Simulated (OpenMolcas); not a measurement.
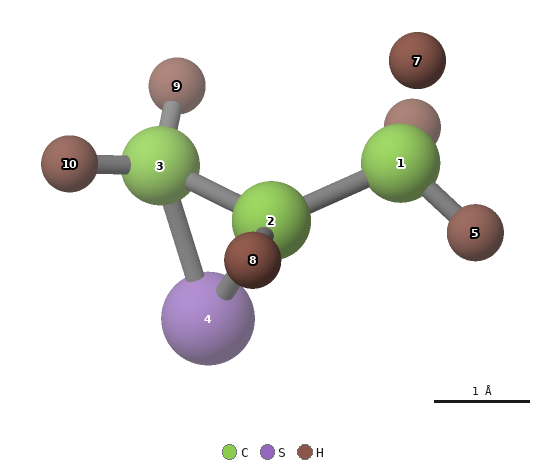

The input geometry (ball-and-stick view, seen at a tilt; atoms are numbered from 1 in the order of the input). Sticks are drawn by distance; a stretched bond gets none, so the picture shows separate pieces.

## Single-point calculation, with input and output: C3H6S (part 1 of 2)

System: C3H6S.
Method: HF/STO-3G, RHF (OpenMolcas 26.06).

A bond length was changed on purpose from its optimised value.

### Input file
```
&GATEWAY
 BasLib=$CurrDir
 Coord=geom.xyz
 Basis=STO-3G
 Group=NoSym

&SEWARD

&SCF
 Thresholds=1e-10 1e-07 1e-07 1e-05
 PrOrbitals=1
```

### File geom.xyz
```
10

C     -0.948959     0.708688     0.084087
C     -0.092389    -0.307192    -0.610833
C      0.730741    -1.251042     0.173797
S     -0.662619    -2.026022    -0.670653
H     -1.782809     1.020008    -0.547753
H     -1.358129     0.297498     1.008797
H     -0.181470     1.864830     0.400890
H      0.340981     0.020148    -1.551953
H      0.648641    -1.205822     1.255007
H      1.712121    -1.522142    -0.199323
```

Hardware: 1 thread of Arm Neoverse V2, 24 GiB of memory available, shared host.

Launch command:
```bash
export MOLCAS_MEM=1860
pymolcas job.input > job.log
```

### What the program printed
```
--- Start Module: gateway ---

                                              &GATEWAY

                       available to each process: 1.9 GB of memory, 1 thread

 Basis Set     1 Label: C.STO-3G
 Basis set is read from library:.
 basistype.tbl is not found

 Basis Set     2 Label: S.STO-3G
 Basis set is read from library:.
 basistype.tbl is not found

 Basis Set     3 Label: H.STO-3G
 Basis set is read from library:.
 basistype.tbl is not found

++    Symmetry information:
      ---------------------

                    Character Table for C1

                             E
                    a        1  x, y, xy, Rz, z, xz, Ry, yz, Rx, I
--

++    Basis set information:
      ----------------------

      Basis set label: C.STO-3G.........

      Electronic valence basis set:
      ------------------
      Associated Effective Charge   6.000000 au
      Associated Actual Charge      6.000000 au
      Nuclear Model: Point charge

      Shell  nPrim  nBasis  Cartesian Spherical Contaminant
         s       6       2        X
         p       3       1        X

      Basis set label: S.STO-3G.........

      Electronic valence basis set:
      ------------------
      Associated Effective Charge  16.000000 au
      Associated Actual Charge     16.000000 au
      Nuclear Model: Point charge

      Shell  nPrim  nBasis  Cartesian Spherical Contaminant
         s       9       3        X
         p       6       2        X

      Basis set label: H.STO-3G.........

      Electronic valence basis set:
      ------------------
      Associated Effective Charge   1.000000 au
      Associated Actual Charge      1.000000 au
      Nuclear Model: Point charge

      Shell  nPrim  nBasis  Cartesian Spherical Contaminant
         s       3       1        X
--

++    Molecular structure info:
      -------------------------

                    ************************************************
                    **** Cartesian Coordinates / bohr, angstrom ****
                    ************************************************

     Center  Label                x              y              z                     x              y              z
        1      C1              -1.793273       1.339226       0.158901             -0.948959       0.708688       0.084087
        2      C2              -0.174590      -0.580509      -1.154307             -0.092389      -0.307192      -0.610833
        3      C3               1.380900      -2.364127       0.328429              0.730741      -1.251042       0.173797
        4      S4              -1.252168      -3.828627      -1.267350             -0.662619      -2.026022      -0.670653
        5      H5              -3.369021       1.927536      -1.035103             -1.782809       1.020008      -0.547753
        6      H6              -2.566492       0.562190       1.906350             -1.358129       0.297498       1.008797
        7      H7              -0.342929       3.524018       0.757572             -0.181470       1.864830       0.400890
        8      H8               0.644361       0.038074      -2.932766              0.340981       0.020148      -1.551953
        9      H9               1.225754      -2.278673       2.371620              0.648641      -1.205822       1.255007
       10      H10              3.235440      -2.876432      -0.376666              1.712121      -1.522142      -0.199323

                    ***************************************
                    *    InterNuclear Distances / bohr    *
                    ***************************************

               1 C1            2 C2            3 C3            4 S4            5 H5            6 H6
    1 C1       0.000000
    2 C2       2.833731        0.000000
    3 C3       4.880465        2.792731        0.000000
    4 S4       5.388292        3.424066        3.409446        0.000000
    5 H5       2.062701        4.063113        6.545177        6.137459        0.000000
    6 H6       2.062821        4.049022        5.160917        5.574862        3.340714        0.000000
    7 H7       2.689836        4.531088        6.150284        7.680391        3.862599        3.877673
    8 H8       4.146500        2.053349        4.116850        4.617554        4.824772        5.831065
    9 H9       5.205751        4.156547        2.050854        4.667393        7.099994        4.761103
   10 H10      6.583810        4.183813        2.049129        4.673181        8.193323        7.120301

               7 H7            8 H8            9 H9           10 H10
    7 H7       0.000000
    8 H8       5.171571        0.000000
    9 H9       6.223917        5.817374        0.000000
   10 H10      7.420038        4.662798        3.456765        0.000000

                    *******************************************
                    *    InterNuclear Distances / angstrom    *
                    *******************************************

               1 C1            2 C2            3 C3            4 S4            5 H5            6 H6
    1 C1       0.000000
    2 C2       1.499546        0.000000
    3 C3       2.582631        1.477850        0.000000
    4 S4       2.851361        1.811937        1.804201        0.000000
    5 H5       1.091535        2.150107        3.463558        3.247804        0.000000
    6 H6       1.091598        2.142650        2.731040        2.950090        1.767830        0.000000
    7 H7       1.423400        2.397749        3.254590        4.064288        2.044000        2.051976
    8 H8       2.194233        1.086585        2.178543        2.443505        2.553159        3.085667
    9 H9       2.754765        2.199550        1.085265        2.469878        3.757155        2.519467
   10 H10      3.484002        2.213978        1.084353        2.472941        4.335720        3.767901

               7 H7            8 H8            9 H9           10 H10
    7 H7       0.000000
    8 H8       2.736677        0.000000
    9 H9       3.293555        3.078422        0.000000
   10 H10      3.926515        2.467446        1.829241        0.000000

                    **************************************
                    *    Valence Bond Angles / degree    *
                    **************************************
                          Atom centers                 Phi
                      2 C2       1 C1       5 H5       111.18
                      2 C2       1 C1       6 H6       110.58
                      2 C2       1 C1       7 H7       110.21
                      5 H5       1 C1       6 H6       108.15
                      5 H5       1 C1       7 H7       108.00
                      6 H6       1 C1       7 H7       108.63
                      1 C1       2 C2       3 C3       120.32
                      1 C1       2 C2       8 H8       115.16
                      3 C3       2 C2       8 H8       115.47
                      2 C2       3 C3       9 H9       117.40
                      2 C2       3 C3      10 H10      118.76
                      9 H9       3 C3      10 H10      114.94

           ***************************************************************
           *              Valence Dihedral Angles / degree               *
           ***************************************************************
                    Atom centers                       Phi1     Phi2     Theta
           5 H5       1 C1       2 C2       8 H8        111.18   115.16    58.88
           6 H6       1 C1       2 C2       8 H8        110.58   115.16   179.03
           7 H7       1 C1       2 C2       8 H8        110.21   115.16   -60.85
           3 C3       2 C2       1 C1       5 H5        120.32   111.18  -155.52
           3 C3       2 C2       1 C1       6 H6        120.32   110.58   -35.37
           3 C3       2 C2       1 C1       7 H7        120.32   110.21    84.75
           1 C1       2 C2       3 C3       9 H9        120.32   117.40     2.89
           1 C1       2 C2       3 C3      10 H10       120.32   118.76  -142.82
           8 H8       2 C2       3 C3       9 H9        115.47   117.40   148.39
           8 H8       2 C2       3 C3      10 H10       115.47   118.76     2.68
--

            Nuclear Potential Energy            159.83845246 au

--- Stop Module: gateway /rc=_RC_ALL_IS_WELL_ ---

--- Start Module: seward ---

                                              &SEWARD

                       available to each process: 1.9 GB of memory, 1 thread

               SEWARD will generate:
                  Multipole Moment integrals up to order  2
                  Kinetic Energy integrals
                  Nuclear Attraction integrals (point charge)
                  One-Electron Hamiltonian integrals
                  Velocity integrals
                  Orbital angular momentum around ( -0.6520  -1.9018  -0.6461 )
                  Velocity quadrupole around ( -0.6520  -1.9018  -0.6461 )
                  Two-Electron Repulsion integrals

                   Integrals are discarded if absolute value <: 1.00E-14
                   Integral cutoff threshold is set to       <: 1.00E-16

            Nuclear Potential Energy            159.83845246 au

      Basis set specifications :
      Symmetry species         a
      Basis functions           30

--- Stop Module: seward /rc=_RC_ALL_IS_WELL_ ---

--- Start Module: scf ---

                                                &SCF

                       available to each process: 1.9 GB of memory, 1 thread

++    Input section:
      --------------

      Header of the integral files:

      Cartesian coordinates in angstrom:
      -----------------------------------------------------
      No.  Label        X            Y            Z
      -----------------------------------------------------
       1   C1        -0.94895900   0.70868800   0.08408700
       2   C2        -0.09238900  -0.30719200  -0.61083300
       3   C3         0.73074100  -1.25104200   0.17379700
       4   S4        -0.66261900  -2.02602200  -0.67065300
       5   H5        -1.78280900   1.02000800  -0.54775300
       6   H6        -1.35812900   0.29749800   1.00879700
       7   H7        -0.18147000   1.86483000   0.40089000
       8   H8         0.34098100   0.02014800  -1.55195300
       9   H9         0.64864100  -1.20582200   1.25500700
      10   H10        1.71212100  -1.52214200  -0.19932300
      -----------------------------------------------------
      Nuclear repulsion energy =  159.83845246
--

++    Orbital specifications:
      -----------------------

      Symmetry species               1
                                     a
      Frozen orbitals                0
      Occupied orbitals             20
      Secondary orbitals            10
      Deleted orbitals               0
      Total number of orbitals      30
      Number of basis functions     30
--

      Molecular charge                           0.000

++    Optimization specifications:
      ----------------------------

      SCF Algorithm: Conventional
      Minimized density differences are used
      Number of density matrices in core                 5
      Maximum number of NDDO SCF iterations            400
      Maximum number of HF SCF iterations              400
      Threshold for SCF energy change             1.00E-10
      Threshold for density matrix                1.00E-07
      Threshold for Fock matrix                   1.00E-07
      Threshold for linear dependence             1.00E-09
      Threshold at which DIIS is turned on        1.50E-01
      Maximum depth in the DIIS procedure                5
      Maximum depth in the BFGS Hessian update          30
      Threshold at which QNR/C2DIIS is turned on  7.50E-02
      Threshold for Norm(delta) (QNR/C2DIIS)      1.00E-05
      All orbitals punched on: SCFORB
--

      Input vectors read from INPORB
      Orbital file label: *Guess orbitals

++ Convergence information
                                   SCF        iterations: Energy and convergence statistics

Iter     Tot. SCF        One-elec.       Two-elec.     Energy      Max Dij or  Max Fij      DNorm      TNorm      AccCon     Time
         Energy          Energy          Energy        Change      Delta Norm                                                in Sec.
   1  -508.724599783 -1019.698886837   351.135834597   0.00E+00    7.31E-02*   1.46E-01*    9.20E+00   1.01E+02   None         0.
   2  -508.793265259 -1020.848992475   352.217274760  -6.87E-02*   4.89E-02*   1.68E-02*    8.68E-01   1.01E+02   EDIIS        0.
   3  -508.797334608 -1020.639463937   352.003676872  -4.07E-03*   7.28E-03*   5.11E-03*    2.46E-01   1.01E+02   c2DIIS       0.
   4  -508.797903757 -1020.729973121   352.093616907  -5.69E-04*   4.41E-03*   1.36E-03*    2.96E-02   1.01E+02   QNRc2DIIS    0.
   5  -508.797939628 -1020.717364440   352.080972355  -3.59E-05*   1.47E-03*   4.99E-04*    3.91E-03   1.01E+02   QNRc2DIIS    0.
   6  -508.797944614 -1020.722914044   352.086516974  -4.99E-06*   1.86E-04*   4.76E-05*    9.21E-04   1.01E+02   QNRc2DIIS    0.
   7  -508.797944681 -1020.723349074   352.086951936  -6.74E-08*   5.73E-05*   1.23E-05*    1.36E-04   1.01E+02   QNRc2DIIS    0.
   8  -508.797944686 -1020.723332154   352.086935012  -4.70E-09*   1.00E-05*   1.91E-06*    4.14E-05   1.01E+02   QNRc2DIIS    0.
   9  -508.797944686 -1020.723349526   352.086952384  -1.20E-10*   2.62E-06    6.97E-07*    2.32E-04   1.01E+02   QNRc2DIIS    0.
  10  -508.797944686 -1020.723338547   352.086941405  -1.21E-11    7.02E-07    1.37E-07*    2.31E-03   1.01E+02   QNRc2DIIS    0.
  11  -508.797944686 -1020.723339278   352.086942135   2.27E-13*   2.69E-07    5.06E-08     1.29E-02   1.01E+02   QNRc2DIIS    0.
  12  -508.797944686 -1020.723339022   352.086941879   0.00E+00    5.04E-08    8.64E-09     1.17E-04   1.01E+02   QNRc2DIIS    0.

       Convergence after  12 Iterations
--
```

Run time: the OpenMolcas run behind this (10 atoms in its input) took 1.5 s on one thread of Arm Neoverse V2. The machine was shared with other jobs.
